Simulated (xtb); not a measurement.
B₂NH₆ (charge −1): geometry relaxation (part 1 of 2)

The run: geometry relaxation of B₂NH₆, charge −1. Method and program: GFN1-xTB, GBSA solvent toluene (xtb 6.7.1 later snapshot).

The geometry was optimised with GFN1-xTB.

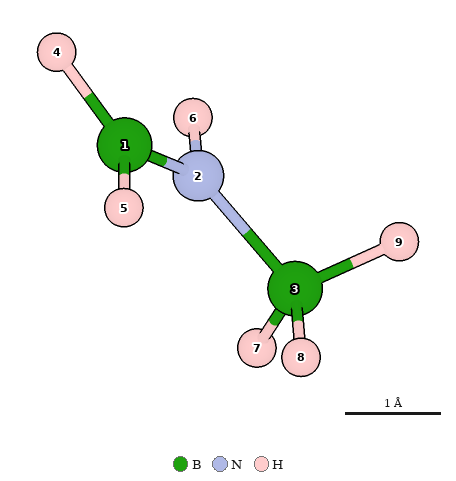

Figure 1. The structure as given in the input (ball-and-stick view, seen at a tilt; atoms are numbered from 1 in the order of the input).

Input file (mol.coord):
```
$coord
     -2.083045107175      1.258614290785     -1.387701482358  b
      0.217601963251      0.903478060184     -0.254753978861  n
      1.429445532451     -1.441388601558      1.175844286526  b
     -2.595727804786      3.257812249810     -2.382339930793  h
     -3.666030887252     -0.360843203497     -1.446736526491  h
      1.436607594463      2.373061375521     -0.296309056341  h
      3.364695159419     -2.042132536577      0.043010166596  h
     -0.069050592594     -3.189045116135      1.219704829878  h
      1.965485244962     -0.759537621271      3.329262794582  h
$end
```

File detailed.inp:
```
$gbsa
   gbsagrid=normal
$end
```

Command:
```bash
xtb mol.coord --opt -I detailed.inp --gbsa toluene --chrg -1 --gfn1 > run.log 2> xtb.err
```

The program's output:
```
* xtb version 6.7.1
   ID    Z sym.   atoms
    1    5 b      1, 3
    2    7 n      2
    3    1 h      4-9

           -------------------------------------------------
          |                Calculation Setup                |
           -------------------------------------------------

          program call               : xtb mol.coord --opt -I detailed.inp --gbsa toluene --chrg -1 --gfn1
          coordinate file            : mol.coord
          omp threads                :                     1

########################################################################
[WARNING] Please study the warnings concerning your input carefully
-1- prog_main_parseArguments: The use of '--gfn1' is discouraged, please use '--gfn 1' next time
########################################################################

           -------------------------------------------------
          |                 G F N 1 - x T B                 |
           -------------------------------------------------

      * Hamiltonian:
        H0-scaling (s, p, d)           1.850000    2.250000    2.000000
        zeta-weighting                 0.000000
      * Dispersion:
        s8                             2.400000
        a1                             0.630000
        a2                             5.000000
        s9                             0.000000
      * Repulsion:
        kExp                           1.500000
        rExp                           1.000000
      * Coulomb:
        alpha                          2.000000
        third order                    atomic
        anisotropic                    false
      * Halogen bond correction:
        rad-scale                      1.300000
        damping                        0.440000

      * Solvation model:               GBSA
        Solvent                        toluene
        Parameter file                 internal GFN1-xTB/GBSA
        Dielectric constant                7.0000E+00
        Reference state                gsolv [1 M gas/solution]
        Free energy shift                  4.2288E-03 Eh       2.6536E+00 kcal/mol
        Temperature                        2.9815E+02 K
        Density                            8.6700E-01 kg/L
        Solvent mass                       9.2140E+01 g/mol
        Interaction kernel             Still
        Born radius scaling (c1)           1.5977E+00
        Born radii integrator          GBOBC
        Born offset                        5.3290E-02 a0       1.0070E-01 AA
        H-bond correction              false
        Ion screening                  false
        Surface tension                    1.0000E-05 Eh       1.5569E+01 dyn/cm
        Grid points                               230 per atom

          ...................................................
          :                      SETUP                      :
          :.................................................:
          :  # basis functions                  24          :
          :  # atomic orbitals                  24          :
          :  # shells                           18          :
          :  # electrons                        18          :
          :  # halogen bonds                     0          :
          :  max. iterations                   250          :
          :  Hamiltonian                  GFN1-xTB          :
          :  restarted?                      false          :
          :  GBSA solvation                   true          :
          :  PC potential                    false          :
          :  electronic temp.          300.0000000     K    :
          :  accuracy                    1.0000000          :
          :  -> integral cutoff          0.2500000E+02      :
          :  -> integral neglect         0.1000000E-07      :
          :  -> SCF convergence          0.1000000E-05 Eh   :
          :  -> wf. convergence          0.2000000E-04 e    :
          :  Broyden damping             0.4000000          :
          :  net charge                         -1          :
          :  unpaired electrons                  0          :
          ...................................................

 iter      E             dE          RMSdq      gap      omega  full diag
   1     -9.5988627 -0.959886E+01  0.864E+00    5.44       0.0  T
   2     -9.6138351 -0.149724E-01  0.518E+00    5.64       1.0  T
   3     -9.6147415 -0.906395E-03  0.117E+00    4.85       1.0  T
   4     -9.6175497 -0.280816E-02  0.424E-01    5.02       1.0  T
   5     -9.6179961 -0.446442E-03  0.327E-02    5.17       1.0  T
   6     -9.6179994 -0.330718E-05  0.123E-02    5.16       2.7  T
   7     -9.6179997 -0.264871E-06  0.178E-03    5.16      18.7  T
   8     -9.6179997 -0.952987E-08  0.110E-03    5.16      30.2  T
   9     -9.6179997 -0.393467E-08  0.760E-05    5.16     438.8  T
  10     -9.6179997  0.258282E-11  0.510E-05    5.16     654.0  T

   *** convergence criteria satisfied after 10 iterations ***

         #    Occupation            Energy/Eh            Energy/eV
      -------------------------------------------------------------
         1        2.0000           -0.6670795             -18.1522
       ...           ...                  ...                  ...
         3        2.0000           -0.4823867             -13.1264
         4        2.0000           -0.4399255             -11.9710
         5        2.0000           -0.3987506             -10.8506
         6        2.0000           -0.3864939             -10.5170
         7        2.0000           -0.3675698             -10.0021
         8        2.0000           -0.3511030              -9.5540
         9        2.0000           -0.3298606              -8.9760 (HOMO)
        10                         -0.1400932              -3.8121 (LUMO)
        11                         -0.0276692              -0.7529
        12                         -0.0165243              -0.4496
        13                          0.0028599               0.0778
        14                          0.0117656               0.3202
       ...                                ...                  ...
        24                          0.6622587              18.0210
      -------------------------------------------------------------
                  HL-Gap            0.1897673 Eh            5.1638 eV
             Fermi-level           -0.2349769 Eh           -6.3940 eV

 SCC (total)                   0 d,  0 h,  0 min,  0.003 sec
 SCC setup                      ...        0 min,  0.000 sec (  4.938%)
 Dispersion                     ...        0 min,  0.000 sec (  0.494%)
 classical contributions        ...        0 min,  0.000 sec (  0.154%)
 integral evaluation            ...        0 min,  0.001 sec ( 20.929%)
 iterations                     ...        0 min,  0.001 sec ( 32.573%)
 molecular gradient             ...        0 min,  0.001 sec ( 39.074%)
 printout                       ...        0 min,  0.000 sec (  1.576%)

         :::::::::::::::::::::::::::::::::::::::::::::::::::::
         ::                     SUMMARY                     ::
         :::::::::::::::::::::::::::::::::::::::::::::::::::::
         :: total energy              -9.516203110280 Eh    ::
         :: w/o Gsasa/hb/shift        -9.511831156803 Eh    ::
         :: gradient norm              0.011110994149 Eh/a0 ::
         :: HOMO-LUMO gap              5.163831651309 eV    ::
         ::.................................................::
         :: SCC energy                -9.617999686637 Eh    ::
         :: -> electrostatic           0.139259935505 Eh    ::
         :: -> Gsolv                  -0.086058582670 Eh    ::
         ::    -> Gelec               -0.081686629193 Eh    ::
         ::    -> Gsasa               -0.008600726473 Eh    ::
         ::    -> Ghb                  0.000000000000 Eh    ::
         ::    -> Gshift               0.004228772997 Eh    ::
         :: repulsion energy           0.103690410399 Eh    ::
         :: dispersion energy         -0.001893834042 Eh    ::
         :: halogen bond corr.         0.000000000000 Eh    ::
         :: add. restraining           0.000000000000 Eh    ::
         :: total charge              -1.000000000000 e     ::
         :::::::::::::::::::::::::::::::::::::::::::::::::::::

      -----------------------------------------------------------
     |                   =====================                   |
     |                        A N C O P T                        |
     |                   =====================                   |
     |               Approximate Normal Coordinate               |
     |                Rational Function Optimizer                |
      -----------------------------------------------------------

          ...................................................
          :                      SETUP                      :
          :.................................................:
          :   optimization level            normal          :
          :   max. optcycles                   200          :
          :   ANC micro-cycles                  20          :
          :   degrees of freedom                21          :
          :.................................................:
          :   RF solver                   davidson          :
          :   write xtbopt.log                true          :
          :   linear?                        false          :
          :   energy convergence         0.5000000E-05 Eh   :
          :   grad. convergence          0.1000000E-02 Eh/α :
          :   maximum RF displ.          1.0000000          :
          :   Hlow (freq-cutoff)         0.1000000E-01      :
          :   Hmax (freq-cutoff)         5.0000000          :
          :   S6 in model hess.         20.0000000          :
          ...................................................

generating ANC from exact Hessian ...
Using Lindh-Hessian (1995)
 Shifting diagonal of input Hessian by    6.9434722333906618E-003
 Lowest  eigenvalues of input Hessian
    0.000000    0.000000    0.000000    0.000000    0.000000    0.000000
    0.010000    0.012248    0.018325    0.025663    0.031151    0.033315
    0.040191    0.051043    0.054391    0.069567    0.087911    0.117419
 Highest eigenvalues
    0.662361    0.683300    0.724052    0.837748    1.280494    1.646864

........................................................................
.............................. CYCLE    1 ..............................
........................................................................

 iter      E             dE          RMSdq      gap      omega  full diag
   1     -9.6179997 -0.961800E+01  0.131E-05    5.16       0.0  T
   2     -9.6179997 -0.426326E-12  0.293E-06    5.16   11391.4  T
   3     -9.6179997 -0.373035E-13  0.804E-07    5.16   41448.7  T
     SCC iter.                  ...        0 min,  0.000 sec
     gradient                   ...        0 min,  0.001 sec
 * total energy  :    -9.5162031 Eh     change       -0.9988455E-11 Eh
   gradient norm :     0.0111112 Eh/α   predicted     0.0000000E+00 (-100.00%)
   displ. norm   :     0.0230987 α      lambda       -0.1411824E-03
   maximum displ.:     0.0105874 α      in ANC's #10, #7, #5, ...

........................................................................
.............................. CYCLE    2 ..............................
........................................................................

 iter      E             dE          RMSdq      gap      omega  full diag
   1     -9.6183998 -0.961840E+01  0.199E-02    5.15       0.0  T
   2     -9.6184008 -0.100345E-05  0.693E-03    5.15       4.8  T
   3     -9.6184009 -0.824938E-07  0.239E-03    5.15      13.9  T
   4     -9.6184009 -0.652470E-08  0.552E-04    5.15      60.4  T
   5     -9.6184009 -0.229040E-09  0.881E-05    5.15     378.4  T
   6     -9.6184009 -0.150511E-10  0.181E-05    5.15    1845.4  T
     SCC iter.                  ...        0 min,  0.000 sec
     gradient                   ...        0 min,  0.001 sec
 * total energy  :    -9.5162900 Eh     change       -0.8691897E-04 Eh
   gradient norm :     0.0040151 Eh/α   predicted    -0.7063024E-04 ( -18.74%)
   displ. norm   :     0.0206843 α      lambda       -0.3690141E-04
   maximum displ.:     0.0116950 α      in ANC's #5, #7, #3, ...

........................................................................
.............................. CYCLE    3 ..............................
........................................................................

 iter      E             dE          RMSdq      gap      omega  full diag
   1     -9.6185158 -0.961852E+01  0.107E-02    5.14       0.0  T
   2     -9.6185159 -0.182189E-06  0.467E-03    5.14       7.1  T
   3     -9.6185160 -0.242342E-07  0.105E-03    5.14      31.7  T
   4     -9.6185160 -0.193273E-09  0.435E-04    5.14      76.6  T
   5     -9.6185160 -0.113939E-09  0.498E-05    5.14     669.6  T
   6     -9.6185160 -0.816591E-11  0.742E-06    5.14    4493.2  T
     SCC iter.                  ...        0 min,  0.000 sec
     gradient                   ...        0 min,  0.001 sec
 * total energy  :    -9.5163016 Eh     change       -0.1158116E-04 Eh
   gradient norm :     0.0016000 Eh/α   predicted    -0.1845989E-04 (  59.40%)
   displ. norm   :     0.0171644 α      lambda       -0.8258743E-05
   maximum displ.:     0.0096151 α      in ANC's #6, #5, #2, ...

........................................................................
.............................. CYCLE    4 ..............................
........................................................................

 iter      E             dE          RMSdq      gap      omega  full diag
   1     -9.6184032 -0.961840E+01  0.430E-03    5.14       0.0  T
   2     -9.6184032 -0.190599E-07  0.222E-03    5.14      15.0  T
   3     -9.6184032 -0.240660E-08  0.474E-04    5.13      70.3  T
   4     -9.6184032 -0.156774E-09  0.735E-05    5.13     453.2  T
   5     -9.6184032 -0.106972E-10  0.319E-05    5.13    1044.3  T
     SCC iter.                  ...        0 min,  0.000 sec
     gradient                   ...        0 min,  0.001 sec
 * total energy  :    -9.5163025 Eh     change       -0.8890185E-06 Eh
   gradient norm :     0.0008767 Eh/α   predicted    -0.4129759E-05 ( 364.53%)
   displ. norm   :     0.0148722 α      lambda       -0.6352818E-05
   maximum displ.:     0.0113588 α      in ANC's #6, #2, #7, ...

   *** GEOMETRY OPTIMIZATION CONVERGED AFTER 4 ITERATIONS ***
```

The xtb run behind this (9 atoms in its input) took 0.03 s (wall time) on one thread of Arm Neoverse V2. The host was shared with other jobs.
